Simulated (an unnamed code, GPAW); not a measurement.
# Ballistic transport through BN in line between two Sn chains, cheap and dear, part 3 of 3

How well does BN in line between two Sn chains conduct at low bias, and how far do basis and functional move the answer?

GPAW 26.7.0 and the unnamed code; unnamed-code plane waves; Landauer transmission by layers, zero bias (the session's first sound run).

So far, transmission at the Fermi level (one spin): step 2 (plane-wave reference (LDA)) 1.44; step 3 (double-zeta polarised basis, PBE, GPAW) 1.49; step 4 (GPAW, szp: basis = "szp(dzp)", PBE, GPAW) 1.47; step 5 (minimal basis, PBE, GPAW) 1.51; step 6 (LDA in the dzp basis: xc = "LDA") 1.51.

### Step 8. Comparison (continued)

Transmission, zone mean, sum over the listed spins against energy, zero at the Fermi level:

```tsv
energy (eV)	pw-lda	dzp	szp	sz	dzp-LDA
-2.000	0.0595	0.0692	0.0601	0.0604	0.0601
-1.500	0.0621	0.0698	0.0636	0.0620	0.0611
-1.000	0.0635	0.0699	0.0653	0.0629	0.0619
-0.500	0.822	0.857	0.771	0.861	0.862
0.000	1.44	1.49	1.47	1.51	1.51
0.500	1.22	1.24	1.25	1.29	1.28
1.000	1.11	1.15	1.16	1.18	1.18
1.500	1.09	1.13	1.17	1.17	1.16
2.000	1.02	1.09	1.12	1.12	1.09
```

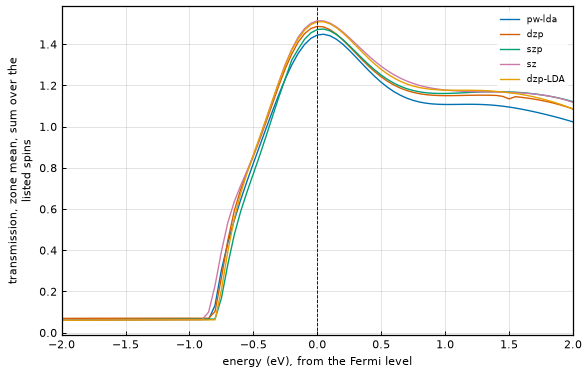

Transmission, zone mean, sum over the listed spins against energy.

### Step 9. SCF mesh 1×1×1

The SCF mesh sets the Fermi level of the repeated cell.

This step: GPAW LCAO, PAW setups; Landauer transmission from Green's functions with principal layers (ASE), zero bias (GPAW 26.7.0).

run.py

```python
import json
import numpy as np
from ase import Atoms
from ase.transport.calculators import TransportCalculator
from gpaw import GPAW, FermiDirac
from gpaw.lcao.tools import get_lcao_hamiltonian
from scipy.linalg import eigh

# The junction with lead layers at both ends, along the third cell vector
device = Atoms(
    ['Sn', 'Sn', 'Sn', 'Sn', 'Sn', 'B', 'N', 'Sn', 'Sn', 'Sn', 'Sn', 'Sn'],
    positions=[
        [4.50000, 4.50000, 1.37500],
        [4.50000, 4.50000, 4.12500],
        [4.50000, 4.50000, 6.87500],
        [4.50000, 4.50000, 9.62500],
        [4.50000, 4.50000, 12.37500],
        [4.50000, 4.50000, 14.51780],
        [4.50000, 4.50000, 15.79780],
        [4.50000, 4.50000, 17.73560],
        [4.50000, 4.50000, 20.48560],
        [4.50000, 4.50000, 23.23560],
        [4.50000, 4.50000, 25.98560],
        [4.50000, 4.50000, 28.73560]],
    cell=[[9.0, 0.0, 0.0], [0.0, 9.0, 0.0], [0.0, 0.0, 30.1106]],
    pbc=True)

# One principal layer of the lead: the first 3 atoms of the device
lead = Atoms(
    ['Sn', 'Sn', 'Sn'],
    positions=[
        [4.50000, 4.50000, 1.37500],
        [4.50000, 4.50000, 4.12500],
        [4.50000, 4.50000, 6.87500]],
    cell=[[9.0, 0.0, 0.0], [0.0, 9.0, 0.0], [0.0, 0.0, 8.25]],
    pbc=True)

settings = dict(mode='lcao', basis='dzp', xc='PBE', h=0.18,
                occupations=FermiDirac(0.1), maxiter=250,
                mixer=dict(beta=0.1, nmaxold=8, weight=100.0),
                convergence=dict(density=0.0001))
energies = np.arange(-2, 2 + 1e-9, 0.05)
eta = 0.0001
n1, n2 = 1, 1
# k and -k transmit alike, so half of the mesh across the current serves
mesh = [(i, j) for i in range(n1) for j in range(n2) if (i, j) <= (-i % n1, -j % n2)]
weights = np.array([1 if (i, j) == (-i % n1, -j % n2) else 2 for i, j in mesh]) / (n1 * n2)

# [... helper functions left out ...]
fermi_lead = ground_state(lead, (1, 1, 14), 'lead.txt')
fermi_device = ground_state(device, (1, 1, 1), 'device.txt')
# [... loop over the mesh left out, but for ...]
        # Shift the lead onto the potential of the device's first layer
        shift = ((H[:, 0, 0] - H0[:, 0, 0]) / S0[0, 0]).real.mean()
# [...]
kT = 8.617333e-5 * 300
bias = [0.1, 0.2, 0.5, 1.0, 1.5, 2.0]
# [... integrals and printing left out ...]
```

On the command line:

```
OMP_NUM_THREADS=1 OPENBLAS_NUM_THREADS=2 python run.py
```

Log:

```text
basis functions: device 256, principal layer 69
Fermi level: lead -2.9469 eV, device -3.0186 eV; lead shifted by 0.0770 eV
largest coupling past the next layer 3.84e-07 eV, largest misfit of the first layer 0.059 eV
  E-E_F (eV)   T (one spin)  [channel counts left out]
    -2.000    6.9433e-02
    -1.950    6.9619e-02
    -1.900    6.9749e-02
    -1.850    6.9838e-02
    -1.800    6.9898e-02
    -1.750    6.9935e-02
    -1.700    6.9958e-02
    -1.650    6.9971e-02
    -1.600    6.9977e-02
    -1.550    6.9980e-02
    -1.500    6.9981e-02
    -1.450    6.9982e-02
    -1.400    6.9984e-02
    -1.350    6.9987e-02
    -1.300    6.9993e-02
    -1.250    7.0000e-02
[...]
1.650    1.1392e+00
     1.700    1.1336e+00
     1.750    1.1273e+00
     1.800    1.1202e+00
     1.850    1.1124e+00
     1.900    1.1039e+00
     1.950    1.0949e+00
     2.000    1.0851e+00
conductance at 300 K: 1.4236 G0 a cell; thermopower -1.288 uV/K
current from the zero-bias T(E) at 0.1 V: 11.016 uA
current from the zero-bias T(E) at 0.2 V: 21.952 uA
current from the zero-bias T(E) at 0.5 V: 53.503 uA
current from the zero-bias T(E) at 1.0 V: 98.178 uA
current from the zero-bias T(E) at 1.5 V: 129.96 uA
current from the zero-bias T(E) at 2.0 V: 153.85 uA
```

The run finished with changed settings (scf_mesh = [1, 1, 1]); it serves as a test.

The two runs compared:

```tsv
quantity	this run	sound run	difference
conductance (G₀)	1.4236	1.4797	-0.0561
largest misfit of the first principal layer (eV)	0.059148	0.071381	-0.0122
shift that aligns the lead (eV)	0.076982	-0.0066887	0.0837
transmission at the Fermi level (one spin)	1.4291	1.4864	-0.0573
```

The two runs differ clearly in the shift that aligns the lead: 0.0770 eV against -0.00669 eV.

### Step 10. Outcome

```json
{
  "conductance": "1.48 G₀",
  "transmission at the Fermi level, mean of the spins": "1.49",
  "thermopower": "about 0 (under 1.5 μV/K)"
}
```

In words: In the dzp basis the junction conducts 1.48 G₀ at 300 K, with T = 1.49 a spin at the Fermi level; the sz basis reaches that conductance within 10 %. Plane waves (LDA) give T = 1.44 there. At the Fermi level the three most open eigenchannels pass 0.71, 0.71 and 0.068. Measured against the first run (pw-lda), the nearest curve is that of dzp (r.m.s. 0.037) and the farthest that of sz (0.062). The geometry was built from estimated bond lengths and not relaxed, so the numbers describe this model structure. Spin-orbit coupling is left out, which matters for the heavy atoms here. An evenly spaced straight chain is an idealisation: free chains tend to dimerise, zigzag or, where a band edge lies near the Fermi level, turn magnetic. The currents use the zero-bias T(E) throughout, which holds only while the bias is small against the distance to the nearest feature. The energy step is wider than the thermal energy, so the conductance and thermopower rest on interpolation of T(E).

[Logs are printed without paths, hosts, clocks, repeated set-up lines and the standing remarks that a program may print on its own settings, such as how far it seeks lower states.]

[Hosts, paths, dates, database ids (printed as entryN), source tags and the programs' standing remarks are cut or masked in the printed files.]
